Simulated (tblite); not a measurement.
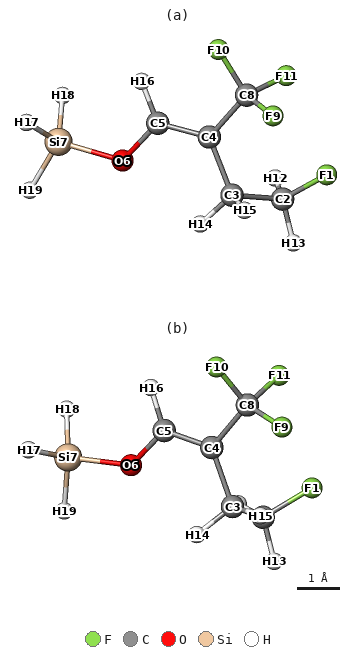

The structure of C5H8F4OSi before (top) and after (bottom) a relaxation, at one scale.

The picture is a ball-and-stick view, seen at a tilt.

All numbers below come from tblite 0.8.0, GFN2-xTB geometry optimisation, gas phase. 

Describe what moved and what it gained.

H12 moves most after the best rigid fit: 0.94 Å. By element the largest moves are H 0.94 Å, F 0.89 Å, C 0.51 Å, Si 0.30 Å, O 0.29 Å. Among the contacts that change: C5–O6 1.371 → 1.329 Å, Si7–H19 1.483 → 1.453 Å, O6–Si7 1.671 → 1.643 Å, Si7–H17 1.489 → 1.462 Å. Among the angles between lasting bonds that change: O6–Si7–H19 109.6° → 97.8°, C5–O6–Si7 121.2° → 131.9°, H17–Si7–H19 109.4° → 114.6°. Among other motions, groups turn about C3–C4 by about 30°. Over 136 geometry steps the energy falls by 5.42 kcal/mol. The run took 1.7 s on 1 thread of Intel(R) Xeon(R) Platinum 8488C (shared host).
